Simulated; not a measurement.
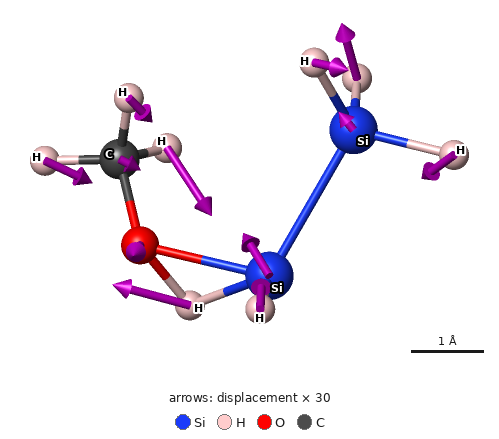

This is a saddle-point search of CH8OSi2. The starting structure is drawn; purple arrows show the displacements, 30 times their true length. The two geometries are superimposed by the best rigid fit.

A ball-and-stick model, seen at a tilt.

The reaction that was planned forms Si1–H3, Si1–O4 and breaks H3–O4 (atoms numbered from 1 in input order).

These are results of an electronic-structure code, RKS PBE0-D4/def2-TZVP, not measurements.

**What happened in the run?**

The largest move after the best rigid fit is that of an H atom, 0.041 Å. Largest moves by element: H 0.041 Å, Si 0.029 Å, O 0.022 Å, C 0.011 Å. Near-neighbour distances that change, for instance: O–Si 1.906 → 1.884 Å, H–O 1.283 → 1.262 Å, C–H 1.100 → 1.091 Å, C–O 1.411 → 1.419 Å. The search converged after 13 steps with a largest force component of 0.00029 eV/Å and a curvature of −16.40 eV/Å² along the mode that it followed. The run took roughly 7 core-minutes on a shared host.
